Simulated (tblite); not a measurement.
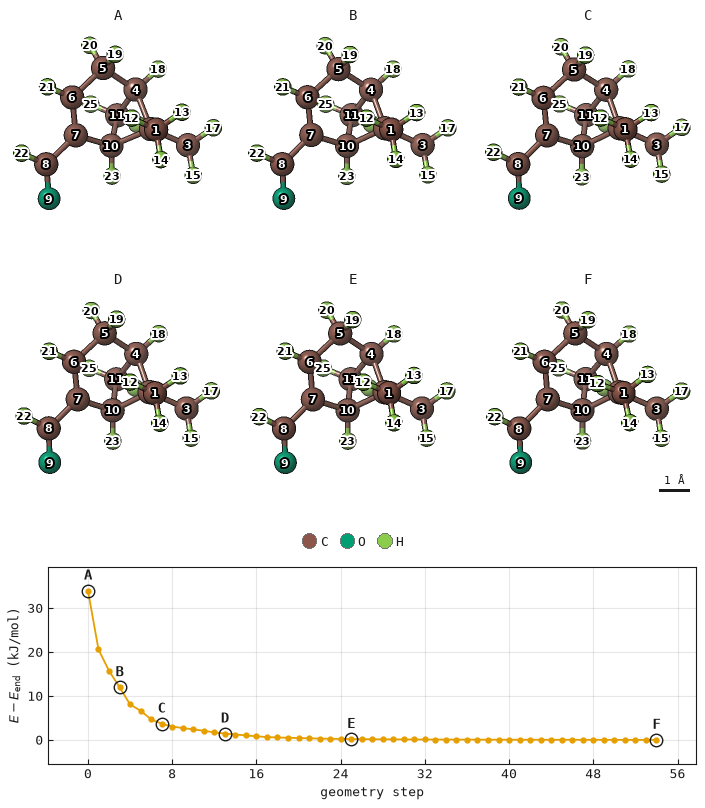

Frames of a relaxation of C₁₀H₁₄O, marked on the history of the run. The picture is a ball-and-stick view, seen at a tilt.

All numbers below come from tblite, GFN2-xTB geometry optimisation, gas phase. 

**Describe the path.**

An H atom moves most after the best rigid fit: 0.17 Å. By element the largest moves are H 0.17 Å, C 0.11 Å, O 0.06 Å. Some distances before and after: C–C 1.592 → 1.550 Å, C–C 1.574 → 1.541 Å, C–C 1.554 → 1.528 Å, C–C 1.519 → 1.495 Å. Among the angles between lasting bonds that change: C–C–C 114.3° → 108.8°, C–C–C 116.2° → 110.9°, C–C–H 115.4° → 119.9°. The energy falls by 34.0 kJ/mol in 54 geometry steps. From step 0 to 3: a C atom moves most (0.05 Å), energy −22.0 kJ/mol. From step 3 to 7: an H atom moves most (0.07 Å), energy −8.29 kJ/mol. From step 7 to 13: an H atom moves most (0.06 Å), energy −2.26 kJ/mol. From step 13 to 25: an H atom moves most (0.06 Å), energy −1.24 kJ/mol. From step 25 to 54: H atoms move most (0.06 Å), energy −0.20 kJ/mol.

```
step  E − E(0), kJ/mol
   0              0.00
   1            -13.39
   2            -18.24
   3            -21.99
   4            -25.89
   5            -27.33
   6            -29.29
   7            -30.28
   8            -30.93
   9            -31.27
  10            -31.56
  12            -32.25
  15            -32.94
  17            -33.32
  19            -33.48
  22            -33.66
  24            -33.75
  26            -33.80
  29            -33.84
  31            -33.86
  33            -33.88
  35            -33.89
  38            -33.91
  40            -33.92
  42            -33.93
  45            -33.94
  47            -33.95
  49            -33.96
  52            -33.97
  54            -33.98
```

The GFN2-xTB geometry optimisation behind this (25 atoms in its input) took 0.48 s of wall time on one thread of Intel Xeon Platinum 8488C, with a peak memory of 0.18 GiB. The host was shared with other jobs, which can slow a run.
